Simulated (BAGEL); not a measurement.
# ZnHBr (SMILES [ZnH][Br]): RI-MP2/def2-TZVP (density fitting with qzvpp-jkfit)

Aim: the energy change on altering one bond length of ZnHBr at RI-MP2/def2-TZVP (density fitting with qzvpp-jkfit), from 2 runs. 

Program for the calculation: BAGEL 1.2.2.

2 further runs of the same task are left out: 1 that didn't finish, 1 set aside as unsound or not needed.

### 1 Starting point

The species is ZnHBr (3 atoms), meant as a singlet with charge 0. SMILES: `[ZnH][Br]`. Geometry: relaxed at PBE0-D4/def2-TZVP.

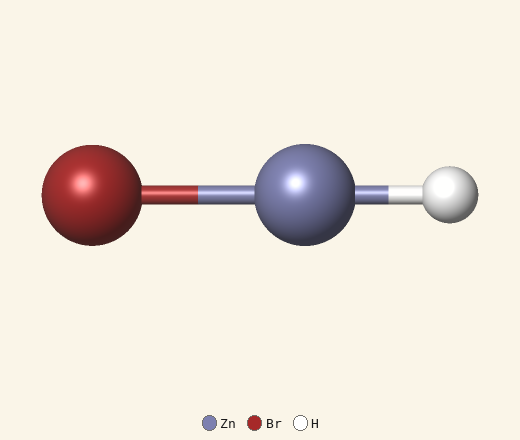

The structure, seen from a chosen angle (zinc blue, bromine red, hydrogen white).

### 2 The energy at RI-MP2/def2-TZVP (density fitting with qzvpp-jkfit)

job.json reads:

```json
{ "bagel": [

{
  "title": "molecule",
  "basis": "def2-tzvp.json",
  "df_basis": "qzvpp-jkfit",
  "angstrom": "true",
  "geometry": [
    { "atom": "Zn", "xyz": [      -0.193800,      -0.111300,      -0.118200 ] },
    { "atom": "Br", "xyz": [       1.589400,       0.729900,       0.948500 ] },
    { "atom": "H", "xyz": [      -1.406500,      -0.683300,      -0.843500 ] }
  ]
},

{ "title": "hf", "charge": 0 },

{ "title": "mp2", "charge": 0, "ncore": 14 }

]}
```

The basis set def2-TZVP is read from a file made from the Basis Set Exchange's data (not shown).

Run with:

```sh
$ BAGEL_NUM_THREADS=1 BAGEL job.json > job.out
```

Log:

```text
* using 1 threads per process

  ===============================================================
  ===============================================================

  *** Geometry ***

  { "atom" : "Zn", "xyz" : [     -0.366229,     -0.210327,     -0.223366 ] },
  { "atom" : "Br", "xyz" : [      3.003531,      1.379311,      1.792405 ] },
  { "atom" : "H", "xyz" : [     -2.657900,     -1.291250,     -1.593984 ] },

  Number of auxiliary basis functions:      548

  Since a DF basis is specified, we compute 2- and 3-index integrals:
    o Being stored without compression. Storage requirement is 0.046 GB

  Number of basis functions:      102
  Number of electrons      :       66

    * METHOD: MOLECULE                             0.36

  *** RHF ***

  === Nuclear Repulsion ===
   263.1942408118

      * DIIS with orbital gradients will be used.

  === RHF iteration (def2-tzvp.json) ===
      0      -4350.81865135          0.00615587           0.16
      1      -4350.84958313          0.00293655           0.16
      2      -4350.85392973          0.00104144           0.16
      3      -4350.85444120          0.00054269           0.16
      4      -4350.85455821          0.00010045           0.16
      5      -4350.85456415          0.00001698           0.16
      6      -4350.85456456          0.00000635           0.16
      7      -4350.85456462          0.00000189           0.16
      8      -4350.85456463          0.00000058           0.16
      9      -4350.85456463          0.00000039           0.16
     10      -4350.85456463          0.00000013           0.16
     11      -4350.85456463          0.00000004           0.16
     12      -4350.85456463          0.00000001           0.16
     13      -4350.85456463          0.00000000           0.16
    * SCF iteration converged.

    * Permanent dipole moment:
           (    0.537464,     0.253593,     0.321598) a.u.

    * METHOD: HF                                   2.70

  *** RHF ***

  === Nuclear Repulsion ===
   263.1942408118

      * DIIS with orbital gradients will be used.

  === RHF iteration (def2-tzvp.json) ===
      0      -4350.85456463          0.00000000           0.16
    * SCF iteration converged.

    * Permanent dipole moment:
           (    0.537464,     0.253593,     0.321598) a.u.

  === DF-MP2 calculation ===

    * freezing 14 orbitals
    * 3-index integral transformation done
    * assembly done

      MP2 correlation energy:   -0.9431181792      0.11

      MP2 total energy:       -4351.7976828075

    * METHOD: MP2                                  0.45

  ===============================================================
```

Wall time 3.9 s (1 thread of Arm Neoverse V2, shared host); peak memory 0.16 GiB.

### 3 The distorted shape

input.json reads:

```json
{ "bagel": [

{
  "title": "molecule",
  "basis": "def2-tzvp.json",
  "df_basis": "qzvpp-jkfit",
  "angstrom": true,
  "geometry": [
    { "atom": "Zn", "xyz": [       0.412515,       0.174683,       0.244429 ] },
    { "atom": "Br", "xyz": [       2.195715,       1.015883,       1.311129 ] },
    { "atom": "H", "xyz": [      -1.406500,      -0.683300,      -0.843500 ] }
  ]
},

{ "title": "hf" },

{ "title": "mp2", "ncore": 14 }

]}
```

The basis set def2-TZVP is read from a file made from the Basis Set Exchange's data (not shown).

Run with:

```sh
$ BAGEL_NUM_THREADS=1 BAGEL input.json > input.out
```

Log:

```text
* using 1 threads per process

  ===============================================================
  ===============================================================

  *** Geometry ***

  { "atom" : "Zn", "xyz" : [      0.779540,      0.330103,      0.461904 ] },
  { "atom" : "Br", "xyz" : [      4.149300,      1.919741,      2.477675 ] },
  { "atom" : "H", "xyz" : [     -2.657900,     -1.291250,     -1.593984 ] },

  Number of auxiliary basis functions:      548

  Since a DF basis is specified, we compute 2- and 3-index integrals:
    o Being stored without compression. Storage requirement is 0.046 GB

  Number of basis functions:      102
  Number of electrons      :       66

    * METHOD: MOLECULE                             0.36

  *** RHF ***

  === Nuclear Repulsion ===
   258.8953322819

      * DIIS with orbital gradients will be used.

  === RHF iteration (def2-tzvp.json) ===
      0      -4350.76272035          0.00563040           0.17
      1      -4350.79078496          0.00263847           0.16
      2      -4350.79497088          0.00081754           0.16
      3      -4350.79546154          0.00044548           0.16
      4      -4350.79555785          0.00011402           0.16
      5      -4350.79556491          0.00001575           0.16
      6      -4350.79556531          0.00000595           0.16
      7      -4350.79556537          0.00000170           0.16
      8      -4350.79556537          0.00000054           0.16
      9      -4350.79556537          0.00000030           0.17
     10      -4350.79556537          0.00000014           0.18
     11      -4350.79556537          0.00000004           0.18
     12      -4350.79556537          0.00000001           0.16
     13      -4350.79556537          0.00000000           0.16
    * SCF iteration converged.

    * Permanent dipole moment:
           (   -0.003906,    -0.001766,    -0.002203) a.u.

    * METHOD: HF                                   2.76

  *** RHF ***

  === Nuclear Repulsion ===
   258.8953322819

      * DIIS with orbital gradients will be used.

  === RHF iteration (def2-tzvp.json) ===
      0      -4350.79556537          0.00000000           0.16
    * SCF iteration converged.

    * Permanent dipole moment:
           (   -0.003906,    -0.001766,    -0.002203) a.u.

  === DF-MP2 calculation ===

    * freezing 14 orbitals
    * 3-index integral transformation done
    * assembly done

      MP2 correlation energy:   -0.9339634075      0.11

      MP2 total energy:       -4351.7295287768

    * METHOD: MP2                                  0.45

  ===============================================================
```

It took 3.9 s on 1 thread of Arm Neoverse V2, shared host; peak memory 0.16 GiB.

### 4 Summary of results

At RI-MP2/def2-TZVP (density fitting with qzvpp-jkfit), 14 core orbitals frozen:

| quantity | value |
| --- | --- |
| first shape: total energy | -4351.79768 Eh |
| first shape: correlation energy (14 core orbitals frozen) | -943.1 mEh |
| distorted shape: total energy | -4351.72953 Eh |
| distorted shape: correlation energy (14 core orbitals frozen) | -934.0 mEh |
| energy change with the Zn1–H3 bond stretched from 1.524 to 2.287 Å | 1.855 eV |

One bond (distorted shape) is far stretched, which a spin-restricted single reference describes badly; perturbation theory on it can break down and give far too much correlation. With the Zn1–H3 bond stretched from 1.524 to 2.287 Å the energy rises by 1.85 eV (43 kcal/mol). The first shape isn't relaxed at this level, so the change isn't measured from a minimum. A restricted reference can't describe the breaking bond well at this length.
